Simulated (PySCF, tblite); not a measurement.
**BrGeH₉Si₃: geometry, infrared bands and NMR shifts**

Wanted: the infrared bands and NMR shifts of BrGeH₉Si₃ (`[SiH3][SiH2][SiH2][GeH2][Br]`), by calculation.

Programs: tblite 0.8.0 and PySCF 2.14.0, with density-fitted response routines of our own. Each step states its level of theory. These are calculated values for one molecule in the gas phase, unless marked as measured. Atoms count from 0, in the outputs and in this text.

### Step 1. Starting geometry

14 atoms, charge 0, multiplicity 1; geometry from: force field or distance geometry start.

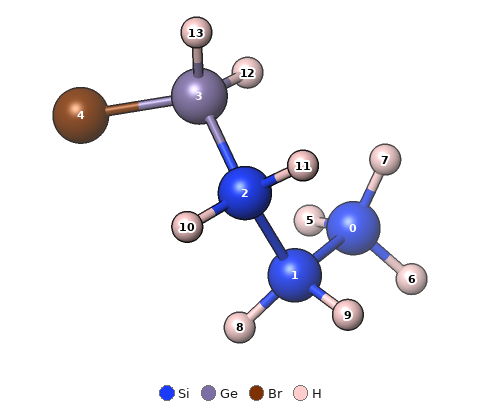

As it starts; silicon blue, germanium purple, bromine brown, hydrogen pink, atoms numbered.

### Step 2. Relaxing the molecule with GFN2-xTB

What the job is given:

```
{"job": {"kind": "relax", "xc": "GFN2-xTB", "basis": "xTB"}, "charge": 0, "multiplicity": 1}
Si    -2.019900     0.874900     0.582500
Si    -1.225300    -0.932000    -0.424000
Si     0.905700    -0.720900    -1.050300
Ge     2.191900     0.456700     0.445100
Br     3.094700    -0.926100     2.111900
H     -1.882800     0.848600     2.046100
H     -3.482400     0.912700     0.319400
H     -1.387200     2.064800    -0.011900
H     -1.365300    -2.160500     0.368900
H     -2.030000    -1.125200    -1.639100
H      1.472500    -2.052100    -1.215700
H      0.884200     0.065600    -2.288200
H      1.433900     1.669900     1.079400
H      3.409400     1.023000    -0.346400
```

The run is started by

```bash
$ OMP_NUM_THREADS=1 python probes_run.py task.json out
```

One launch serves the whole session: the jobs run in the order shown.

The log of the run:

```text
step      E/eV     max force
  0    -430.01910    1.758
  1    -430.10629    0.754
  2    -430.17577    0.473
  3    -430.22768    0.635
  4    -430.30729    0.906
  5    -430.36647    0.787
  6    -430.40795    0.425
  7    -430.42866    0.317
  8    -430.44113    0.267
  9    -430.45131    0.294
 10    -430.45873    0.225
 11    -430.46382    0.250
 12    -430.46875    0.228
 13    -430.47371    0.164
 14    -430.47727    0.134
 15    -430.47891    0.083
 16    -430.47968    0.073
 17    -430.48025    0.063
 18    -430.48077    0.055
 19    -430.48132    0.086
 20    -430.48199    0.115
 21    -430.48285    0.108
 22    -430.48374    0.099
 23    -430.48437    0.055
 24    -430.48472    0.050
 25    -430.48503    0.065
 26    -430.48543    0.059
 27    -430.48585    0.054
 28    -430.48620    0.041
 29    -430.48645    0.046
 30    -430.48672    0.046
 31    -430.48710    0.058
 32    -430.48759    0.061
 33    -430.48803    0.051
 34    -430.48831    0.033
 35    -430.48849    0.037
 36    -430.48871    0.055
 37    -430.48905    0.077
 38    -430.48953    0.080
 39    -430.49000    0.062
 40    -430.49029    0.035
 41    -430.49042    0.022
 42    -430.49051    0.028
 43    -430.49065    0.040
 44    -430.49090    0.066
 45    -430.49133    0.088
 46    -430.49189    0.085
 47    -430.49236    0.050
 48    -430.49259    0.034
 49    -430.49271    0.027
 50    -430.49284    0.041
 51    -430.49305    0.053
 52    -430.49338    0.067
 53    -430.49376    0.070
 54    -430.49404    0.046
 55    -430.49420    0.030
 56    -430.49434    0.032
 57    -430.49459    0.050
 58    -430.49507    0.078
 59    -430.49590    0.101
 60    -430.49681    0.091
 61    -430.49736    0.056
 62    -430.49771    0.054
 63    -430.49800    0.054
 64    -430.49836    0.091
 65    -430.49905    0.118
 66    -430.50058    0.143
 67    -430.50184    0.127
 68    -430.50332    0.097
 69    -430.50474    0.086
 70    -430.50600    0.083
 71    -430.50639    0.149
 72    -430.50653    0.111
 73    -430.50803    0.058
 74    -430.50846    0.052
 75    -430.50928    0.064
 76    -430.50965    0.060
 77    -430.51070    0.065
 78    -430.51157    0.057
 79    -430.51226    0.039
 80    -430.51252    0.034
 81    -430.51275    0.041
 82    -430.51306    0.063
 83    -430.51377    0.087
 84    -430.51477    0.088
 85    -430.51568    0.053
 86    -430.51607    0.034
 87    -430.51619    0.027
 88    -430.51631    0.030
 89    -430.51651    0.036
 90    -430.51686    0.065
 91    -430.51735    0.074
 92    -430.51774    0.048
 93    -430.51792    0.026
 94    -430.51801    0.025
 95    -430.51809    0.025
 96    -430.51831    0.034
 97    -430.51853    0.038
 98    -430.51875    0.032
 99    -430.51891    0.033
100    -430.51905    0.029
101    -430.51919    0.025
102    -430.51935    0.028
103    -430.51952    0.038
104    -430.51971    0.046
105    -430.51996    0.049
106    -430.52035    0.055
107    -430.52091    0.075
108    -430.52145    0.064
109    -430.52175    0.029
110    -430.52186    0.029
111    -430.52192    0.027
112    -430.52203    0.033
113    -430.52224    0.038
114    -430.52264    0.046
115    -430.52284    0.044
116    -430.52297    0.031
117    -430.52306    0.024
118    -430.52316    0.027
119    -430.52325    0.026
120    -430.52333    0.030
121    -430.52343    0.027
122    -430.52356    0.028
123    -430.52369    0.021
124    -430.52377    0.016
125    -430.52382    0.014
126    -430.52384    0.015
127    -430.52387    0.014
128    -430.52390    0.015
129    -430.52392    0.014
130    -430.52394    0.012
131    -430.52396    0.008
```

Along the way: (not every step is listed)

| step | energy from step 0 (eV) | largest force (eV/Å) |
| --- | --- | --- |
| 0 | 0.0000 | 1.7580 |
| 1 | -0.0872 | 0.7538 |
| 2 | -0.1567 | 0.4729 |
| 3 | -0.2086 | 0.6351 |
| 4 | -0.2882 | 0.9055 |
| 5 | -0.3474 | 0.7871 |
| 6 | -0.3889 | 0.4251 |
| 7 | -0.4096 | 0.3167 |
| 8 | -0.4220 | 0.2665 |
| 19 | -0.4622 | 0.0858 |
| 30 | -0.4676 | 0.0459 |
| 41 | -0.4713 | 0.0224 |
| 52 | -0.4743 | 0.0667 |
| 63 | -0.4789 | 0.0539 |
| 74 | -0.4894 | 0.0520 |
| 85 | -0.4966 | 0.0532 |
| 96 | -0.4992 | 0.0338 |
| 107 | -0.5018 | 0.0746 |
| 118 | -0.5041 | 0.0275 |
| 126 | -0.5047 | 0.0152 |
| 127 | -0.5048 | 0.0142 |
| 128 | -0.5048 | 0.0146 |
| 129 | -0.5048 | 0.0139 |
| 130 | -0.5048 | 0.0120 |
| 131 | -0.5049 | 0.0084 |

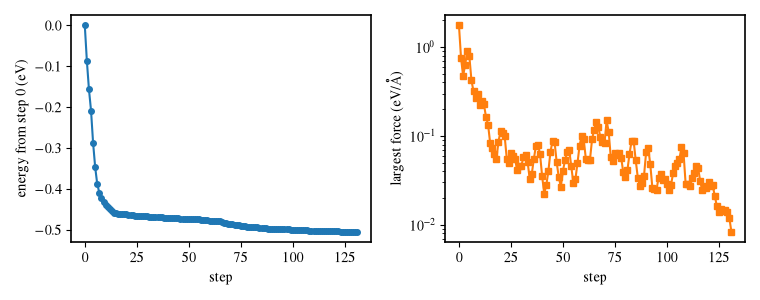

Energy and force, step by step.

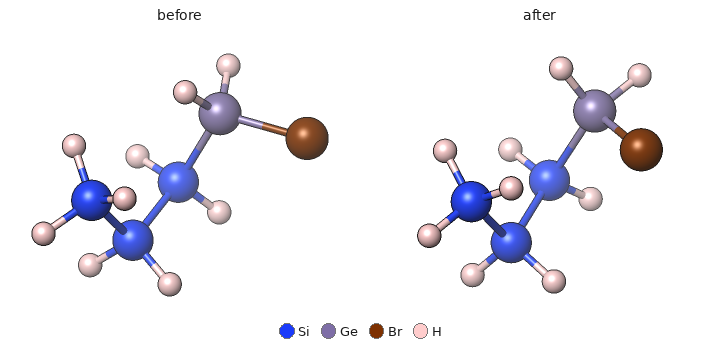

The geometry before (left) and after (right).

Close pairs (by a distance rule), those that changed most:

| bond | before (Å) | after (Å) | change (Å) |
| --- | --- | --- | --- |
| Si0–Si1 | 2.216 | 2.328 | +0.112 |
| Si1–Si2 | 2.231 | 2.335 | +0.104 |
| Si2–Ge3 | 2.297 | 2.381 | +0.084 |
| Ge3–Br4 | 2.346 | 2.314 | -0.032 |
| Ge3–H12 | 1.565 | 1.534 | -0.030 |
| Ge3–H13 | 1.559 | 1.533 | -0.025 |
| Si0–H6 | 1.486 | 1.464 | -0.023 |
| Si2–H10 | 1.456 | 1.468 | +0.012 |

The end geometry stands in the next job.

### Step 3. Harmonic vibrations with GFN2-xTB

What the job is given:

```
{"job": {"kind": "ir", "xc": "GFN2-xTB", "basis": "xTB"}, "charge": 0, "multiplicity": 1}
Si    -2.060549     0.822933     0.715346
Si    -1.248409    -1.031428    -0.434161
Si     0.889718    -0.698694    -1.312923
Ge     2.227216     0.466107     0.276196
Br     1.819021    -0.386278     2.388470
H     -1.554740     0.881713     2.084200
H     -3.523241     0.846419     0.761632
H     -1.630854     2.047649     0.024598
H     -1.199710    -2.236007     0.407432
H     -2.101403    -1.417605    -1.571809
H      1.708500    -1.864731    -1.667102
H      0.950073     0.173971    -2.490804
H      1.963284     1.955524     0.534249
H      3.760414     0.439954     0.262511
```

The log of the run:

```text
mode    cm-1     km/mol
  1      -7.1      0.94
  2      25.3      0.26
  3      42.3      0.29
  4      51.6      1.39
  5      76.0      3.33
  6     125.9      1.05
  7     253.4     20.82
  8     259.7     21.64
  9     301.6     15.91
 10     325.4      5.94
 11     342.6      9.86
 12     396.4     27.60
 13     440.2      4.12
 14     456.5     14.04
 15     476.3     10.20
 16     541.0     16.40
 17     559.2    342.15
 18     566.5    413.84
 19     613.5     18.05
 20     643.9    392.28
 21     672.0    324.70
 22     772.2    466.20
 23     800.9    245.53
 24     805.1    171.30
 25     809.2    134.92
 26     825.6    188.53
 27     864.8    285.02
 28    1712.5    435.44
 29    1796.2    564.60
 30    2152.8    293.75
 31    2178.5     15.14
 32    2192.3     83.00
 33    2201.1    290.49
 34    2210.8    593.14
 35    2253.1    323.11
 36    2284.4    275.78
```

The strongest bands and the atoms that carry them (share of the mass-weighted mode):

| cm⁻¹ | km/mol | atoms |
| --- | --- | --- |
| 559 | 342.1 | H10 59 %, H8 14 %, H12 10 % |
| 566 | 413.8 | H11 40 %, H9 39 % |
| 644 | 392.3 | H8 26 %, H11 24 %, H9 17 % |
| 672 | 324.7 | H12 49 %, H13 25 %, H10 14 % |
| 772 | 466.2 | H5 28 %, H6 23 %, H7 22 % |
| 1712 | 435.4 | H12 50 %, H13 49 % |
| 1796 | 564.6 | H13 50 %, H12 49 % |
| 2211 | 593.1 | H11 74 %, H8 12 %, H7 11 % |

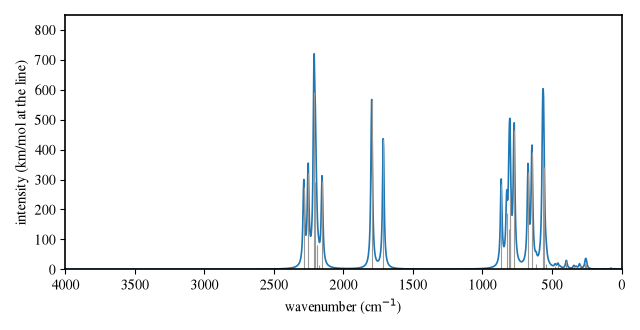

The infrared spectrum from these modes, unscaled. Lines are broadened to a width of 14 cm⁻¹ (Lorentzian).

### Step 4. Shielding tensors: PBE0/pcSseg-1

Settings changed since step 3:

```diff
@@ -1,2 +1,2 @@
-{"job": {"kind": "ir", "xc": "GFN2-xTB", "basis": "xTB"}, "charge": 0, "multiplicity": 1}
+{"job": {"kind": "nmr", "xc": "PBE0", "basis": "pcSseg-1"}, "charge": 0, "multiplicity": 1}
 Si    -2.060549     0.822933     0.715346
```

Method: GIAO PBE0/pcSseg-1 NMR shielding, non-relativistic, gas phase.

The log of the run:

```text
coarse grid: 56232 points
cycle   1  E = -5523.5635626825  dE = -1.929e+00  |g| = 1.082e+00  |ddm| = 3.505e+00
cycle   2  E = -5523.5473785980  dE =  1.618e-02  |g| = 9.112e-01  |ddm| = 9.763e-01
cycle   3  E = -5523.6184365379  dE = -7.106e-02  |g| = 2.025e-01  |ddm| = 7.026e-01
cycle   4  E = -5523.6233153065  dE = -4.879e-03  |g| = 4.001e-02  |ddm| = 1.741e-01
cycle   5  E = -5523.6234823869  dE = -1.671e-04  |g| = 5.164e-03  |ddm| = 3.696e-02
cycle   6  E = -5523.6234886140  dE = -6.227e-06  |g| = 1.164e-03  |ddm| = 9.337e-03
final grid: 110240 points
cycle   7  E = -5523.6235251677  dE =  7.254e-08  |g| = 1.535e-03  |ddm| = 4.542e-03
cycle   8  E = -5523.6235248929  dE =  2.748e-07  |g| = 2.055e-03  |ddm| = 4.595e-03
cycle   9  E = -5523.6235257571  dE = -8.642e-07  |g| = 1.574e-04  |ddm| = 2.332e-03
cycle  10  E = -5523.6235257619  dE = -4.792e-09  |g| = 2.882e-05  |ddm| = 1.899e-04
cycle  11  E = -5523.6235257621  dE = -1.373e-10  |g| = 1.404e-06  |ddm| = 3.020e-05
converged SCF energy = -5523.6235257621

GIAO shielding tensors (ppm)
atom      isotropic    diamagn.    paramagn.     s11        s22        s33       span
  0 Si     465.015     880.020    -415.005    453.797    466.565    474.684     20.887
  1 Si     476.983     880.249    -403.265    468.492    473.400    489.057     20.565
  2 Si     457.385     879.863    -422.478    436.557    455.342    480.256     43.699
  3 Ge    1451.856    2756.632   -1304.776   1294.053   1421.445   1640.070    346.018
  4 Br    2870.873    3125.661    -254.787   2722.101   2888.530   3001.990    279.889
  5 H       27.852      29.358      -1.506     23.035     28.326     32.194      9.159
  6 H       28.076      28.520      -0.444     24.154     25.186     34.888     10.735
  7 H       28.112      29.548      -1.436     24.345     27.151     32.839      8.494
  8 H       28.013      28.955      -0.942     24.287     26.191     33.560      9.273
  9 H       28.087      28.673      -0.585     23.770     25.427     35.064     11.294
 10 H       27.700      28.165      -0.464     23.338     25.425     34.338     10.999
 11 H       28.048      28.626      -0.578     23.886     25.375     34.883     10.998
 12 H       26.078      29.023      -2.945     19.329     21.852     37.055     17.726
 13 H       25.897      27.613      -1.715     17.779     21.865     38.048     20.270
```

Wall time 60 s (1 thread of Arm Neoverse N1, shared host); peak memory 0.85 GiB.

The references, computed at this level on geometries of the same kind, shield at (ppm): 1H TMS 31.72, 29Si TMS 349.2, 73Ge GeMe4 1331, 79Br HBr 2622. Their shielding less the atom's gives the shift. The references are single molecules in the gas phase. Atoms listed in one row are averaged.

| atoms | environment | σ (ppm) | δ (ppm) |
| --- | --- | --- | --- |
| H12, H13 | hydrogen on a germanium bonded to Br, Si | 25.99 | 5.73 |
| H10, H11 | hydrogen on a silicon bonded to Ge, Si | 27.87 | 3.84 |
| H5, H6, H7 | hydrogen on a silicon bonded to Si | 28.01 | 3.70 |
| H8, H9 | hydrogen on a silicon bonded to 2 Si | 28.05 | 3.67 |
| Si2 | silicon bonded to Ge, Si, 2 H | 457.4 | -108.2 |
| Si0 | silicon bonded to Si, 3 H | 465.0 | -115.9 |
| Si1 | silicon bonded to 2 Si, 2 H | 477.0 | -127.8 |
| Ge3 | germanium bonded to Br, Si, 2 H | 1452 | -121 |
| Br4 | bromine bonded to Ge | 2871 | -249 |

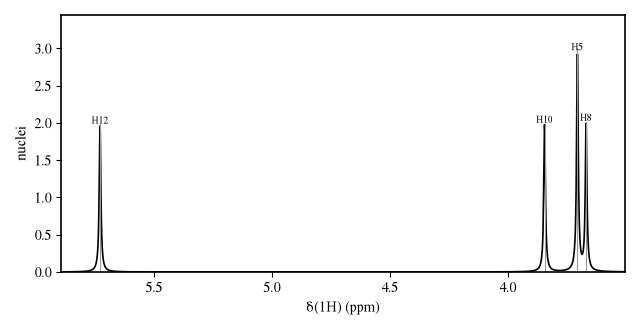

1H lines at the computed shifts, without couplings. Lines are broadened to a width of 0.01 ppm (Lorentzian).

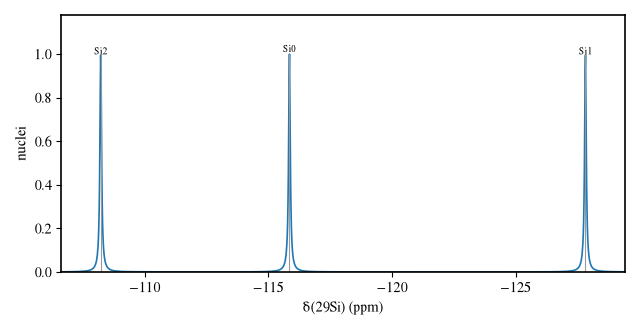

29Si lines at the computed shifts, without couplings. Lines are broadened to a width of 0.08 ppm (Lorentzian).

The run also stored atomic charges by several schemes (e):

| atoms | Mulliken | IAO | Hirshfeld | ESP fit |
| --- | --- | --- | --- | --- |
| Si0 | 0.21 | 0.31 | 0.22 | 0.26 |
| Si1 | -0.02 | 0.16 | 0.16 | 0.06 |
| Si2 | 0.23 | 0.19 | 0.17 | 0.16 |
| Ge3 | 0.07 | 0.33 | 0.23 | 0.09 |
| Br4 | -0.37 | -0.29 | -0.16 | -0.20 |

Hirshfeld charges:

Si0 0.22; Si1 0.16; Si2 0.17; Ge3 0.23; Br4 -0.16; H5 -0.07; H6 -0.07; H7 -0.07; H8 -0.07; H9 -0.07; H10 -0.06; H11 -0.07; H12 -0.07; H13 -0.06

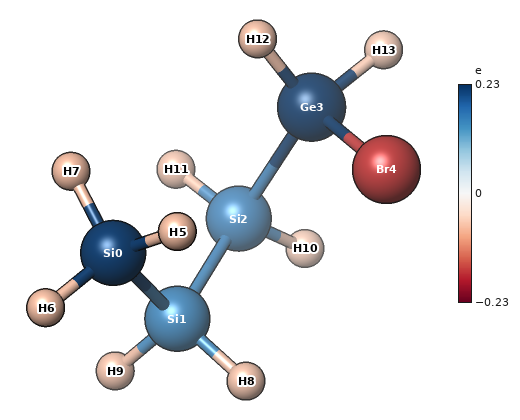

Hirshfeld charges, as colours on the atoms.

Mayer bond orders: Si0–Si1 0.89, Si1–Si2 0.88, Si2–Ge3 0.85, Ge3–Br4 0.89.

### Step 5. Outcome

| quantity | value |
| --- | --- |
| strongest single infrared mode (GFN2-xTB) | 2211 cm⁻¹, 593 km/mol |
| zero-point energy (GFN2-xTB) | 44.4 kcal/mol |
| 1H shifts against TMS (PBE0/pcSseg-1, means over atoms taken as alike) | 5.73, 3.84, 3.70, 3.67 ppm |
| 29Si shifts against TMS (PBE0/pcSseg-1) | -108.2, -115.9, -127.8 ppm |
| 73Ge shifts against GeMe4 (PBE0/pcSseg-1) | -121 ppm |
| 79Br shifts against HBr (PBE0/pcSseg-1) | -249 ppm |

What this shows: Relaxing lowered the energy by 0.505 eV in 131 steps; the close pair that moved most is Si0–Si1, from 2.216 to 2.328 Å. The lowest mode is slightly imaginary (7i cm⁻¹), a soft motion within the noise of the Hessian, so the minimum is not strictly shown. The strongest single mode, at 2211 cm⁻¹, moves mainly H11. GFN2-xTB is a fitted tight-binding method: band positions and strengths are rough. Its intensities can rank the bands wrongly. At PBE0/pcSseg-1: The widest tensor belongs to Ge3: span 346 ppm, with a paramagnetic part of -1305 ppm. Spin-orbit coupling is left out, which matters for shieldings and couplings at and beside the heavy atoms.
